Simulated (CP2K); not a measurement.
# CH6AlNO (SMILES [CH3][Al]([NH2])[OH]): PM6

Aim: the energy change on altering one bond length of CH6AlNO at PM6, from 2 runs. 

The results are computed with CP2K 2026.2.

3 further runs of the same task are left out: 2 that didn't finish, 1 set aside as unsound or not needed. Runs told in other sessions of the task aren't counted.

**1. The molecule**

CH6AlNO: 10 atoms, total charge 0, spin state singlet. As SMILES, `[CH3][Al]([NH2])[OH]`. Geometry: relaxed at PBE0-D4/def2-TZVP. This is one conformer, not always the lowest.

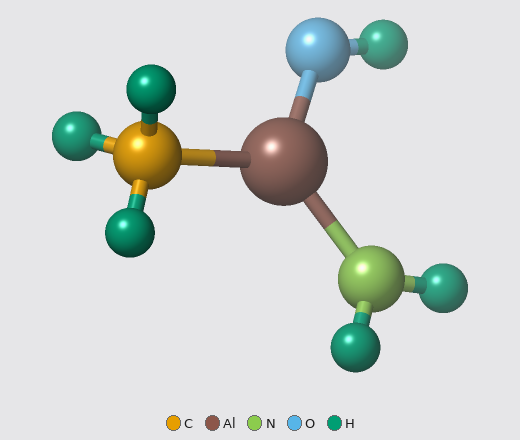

The structure, seen from a chosen angle (carbon amber, aluminium brown, nitrogen green, oxygen blue, hydrogen teal).

**2. A single-point energy at PM6**

gas.inp

```
&GLOBAL
   PROJECT_NAME gas
   RUN_TYPE ENERGY
   PRINT_LEVEL MEDIUM
&END GLOBAL

&FORCE_EVAL
   METHOD Quickstep
   &DFT
      &QS
         METHOD PM6
         EPS_DEFAULT 1.0E-10
         &SE
            &COULOMB
               CUTOFF [angstrom] 50
               RC_RANGE [angstrom] 0
            &END COULOMB
            &EXCHANGE
               CUTOFF [angstrom] 50
               RC_RANGE [angstrom] 0
            &END EXCHANGE
         &END SE
      &END QS
      &POISSON
         PERIODIC NONE
         POISSON_SOLVER ANALYTIC
      &END POISSON
      &SCF
         SCF_GUESS ATOMIC
         EPS_SCF 1.0E-07
         MAX_SCF 80
         ADDED_MOS 4
         &DIAGONALIZATION
            ALGORITHM STANDARD
         &END DIAGONALIZATION
         &MIXING
            METHOD DIRECT_P_MIXING
            ALPHA 0.4
         &END MIXING
      &END SCF
      &PRINT
         &MOMENTS
            PERIODIC F
            REFERENCE COM
            MAX_MOMENT 1
         &END MOMENTS
         &MO ON
            ENERGIES T
            OCCUPATION_NUMBERS T
            NDIGITS 6
            &EACH
               QS_SCF 0
            &END EACH
            ADD_LAST NUMERIC
         &END MO
         &HIRSHFELD OFF
         &END HIRSHFELD
      &END PRINT
   &END DFT
   &SUBSYS
      &CELL
         ABC 16.6 16.2 14.4
         PERIODIC NONE
      &END CELL
      &COORD
         C     -1.256300     1.059400    -0.079900
         Al     0.360100    -0.011800    -0.153900
         N      0.497500    -1.553400     0.706800
         O      1.665800     0.571500    -1.074400
         H     -1.627800     1.276900    -1.085300
         H     -1.064700     2.023600     0.399900
         H     -2.058000     0.565600     0.474700
         H     -0.239800    -1.950800     1.265800
         H      1.301300    -2.159000     0.719500
         H      2.504900     0.126700    -1.170100
      &END COORD
      &TOPOLOGY
         &CENTER_COORDINATES
         &END CENTER_COORDINATES
      &END TOPOLOGY
   &END SUBSYS
&END FORCE_EVAL
```

Launch:

```
OMP_NUM_THREADS=1 cp2k.psmp -i gas.inp -o gas.out
```

Output:

```text
CP2K| version string:                                       CP2K version 2026.2
[...]
 GLOBAL| Method name                                                        CP2K
[...]
 GLOBAL| Run type                                                         ENERGY
[...]
                             - Atoms:                                         10
[...]
                             - Spherical basis functions:                     27
[...]
 Number of electrons:                                                         24
[...]
     1 P_Mix/Diag. 0.40E+00    0.0     0.77352757       -20.1039178681 -2.01E+01
[...]
    17 DIIS/Diag.  0.52E-07    0.0     0.00000006       -26.7557615970 -3.30E-13
  *** SCF run converged in    17 steps ***
  Core-core repulsion energy [eV]:                           1303.61653029579907
  Core Hamiltonian energy [eV]:                             -1235.04430736228687
  Two-electron integral energy [eV]:                        -1593.26704424987793
  Electronic energy [eV]:                                   -2031.67782948722584
  Total energy [eV]:                                         -728.06129919142688
  Atomic reference energy [eV]:                               724.72052321023602
  Heat of formation [kcal/mol]:                               -77.04013041378671
[...]
 SE_DIPOLE| Moment [Debye]         -0.09448962       1.80001237      -1.05253648
 SE_DIPOLE| Derivative [a.u.]       0.00000000       0.00000000       0.00000000
 ENERGY| Total FORCE_EVAL ( QS ) energy [hartree]            -26.755761597034994
[...]
```

It took 0.26 s on 1 thread of Arm Neoverse V1, shared host.

**3. The distorted shape**

gas.inp

```
&global
    project gas
    run_type ENERGY
    print_level MEDIUM
&end global
&force_eval
    method QS
    &dft
        ! Quickstep
        &qs
            method PM6
            eps_default 1.0E-10
            &se
                &coulomb
                    cutoff [angstrom] 50
                    rc_range [angstrom] 0
                &end coulomb
                &exchange
                    cutoff [angstrom] 50
                    rc_range [angstrom] 0
                &end exchange
            &end se
        &end qs
        ! isolated system
        &poisson
            periodic NONE
            poisson_solver ANALYTIC
        &end poisson
        ! SCF settings
        &scf
            scf_guess ATOMIC
            eps_scf 1.0E-07
            max_scf 80
            added_mos 4
            &diagonalization
                algorithm STANDARD
            &end diagonalization
            &mixing
                method DIRECT_P_MIXING
                alpha 0.4
            &end mixing
        &end scf
        &print
            &moments
                periodic F
                reference COM
                max_moment 1
            &end moments
            &mo ON
                energies T
                occupation_numbers T
                ndigits 6
                &each
                    qs_scf 0
                &end each
                add_last NUMERIC
            &end mo
            &hirshfeld OFF
            &end hirshfeld
        &end print
    &end dft
    &subsys
        ! vacuum box
        &cell
            abc 16.6 16.2 15.2
            periodic NONE
        &end cell
        &coord
            C     -0.959111     0.885407     0.724389
            Al     0.657289    -0.185793     0.650389
            N      0.794689    -1.727393     1.511089
            O      1.962989     0.397507    -0.270111
            H     -1.627800     1.276900    -1.085300
            H     -0.767511     1.849607     1.204189
            H     -1.760811     0.391607     1.278989
            H      0.057389    -2.124793     2.070089
            H      1.598489    -2.332993     1.523789
            H      2.802089    -0.047293    -0.365811
        &end coord
        &topology
            &center_coordinates
            &end center_coordinates
        &end topology
    &end subsys
&end force_eval
```

Launch:

```
OMP_NUM_THREADS=1 cp2k.psmp gas.inp > gas.out
```

Output:

```text
CP2K| version string:                                       CP2K version 2026.2
[...]
 GLOBAL| Method name                                                        CP2K
[...]
 GLOBAL| Run type                                                         ENERGY
[...]
                             - Atoms:                                         10
[...]
                             - Spherical basis functions:                     27
[...]
 Number of electrons:                                                         24
[...]
     1 P_Mix/Diag. 0.40E+00    0.0     0.72018889       -20.2969178652 -2.03E+01
[...]
    17 DIIS/Diag.  0.60E-07    0.0     0.00000007       -26.5947922063 -2.20E-13
  *** SCF run converged in    17 steps ***
  Core-core repulsion energy [eV]:                           1274.15045200129657
  Core Hamiltonian energy [eV]:                             -1225.47368096843161
  Two-electron integral energy [eV]:                        -1544.71574068900236
  Electronic energy [eV]:                                   -1997.83155131293279
  Total energy [eV]:                                         -723.68109931163622
  Atomic reference energy [eV]:                               724.72052321023602
  Heat of formation [kcal/mol]:                                23.96968643039320
[...]
 SE_DIPOLE| Moment [Debye]          0.28665337       1.57917559      -0.55041206
 SE_DIPOLE| Derivative [a.u.]       0.00000000       0.00000000       0.00000000
 ENERGY| Total FORCE_EVAL ( QS ) energy [hartree]            -26.594792206324080
[...]
```

Wall time 0.26 s (1 thread of Arm Neoverse V1, shared host).

**4. Outcome**

Level: PM6.

| quantity | value |
| --- | --- |
| first shape: total energy | -26.75576 Eh |
| first shape: dipole moment | 2.09 D |
| first shape: HOMO energy | -9.31 eV |
| first shape: LUMO energy | 2.74 eV |
| first shape: HOMO–LUMO gap | 12.05 eV |
| first shape: heat of formation | -77.0 kcal/mol |
| distorted shape: total energy | -26.59479 Eh |
| distorted shape: dipole moment | 1.70 D |
| distorted shape: HOMO energy | -9.10 eV |
| distorted shape: LUMO energy | 1.02 eV |
| distorted shape: HOMO–LUMO gap | 10.13 eV |
| distorted shape: heat of formation | 24.0 kcal/mol |
| energy change with the C1–H5 bond stretched from 1.094 to 1.969 Å | 4.380 eV |

With the C1–H5 bond stretched from 1.094 to 1.969 Å the energy rises by 4.38 eV (423 kJ/mol). The first shape isn't relaxed at this level, so the change isn't measured from a minimum. A restricted reference can't describe the breaking bond well at this length.
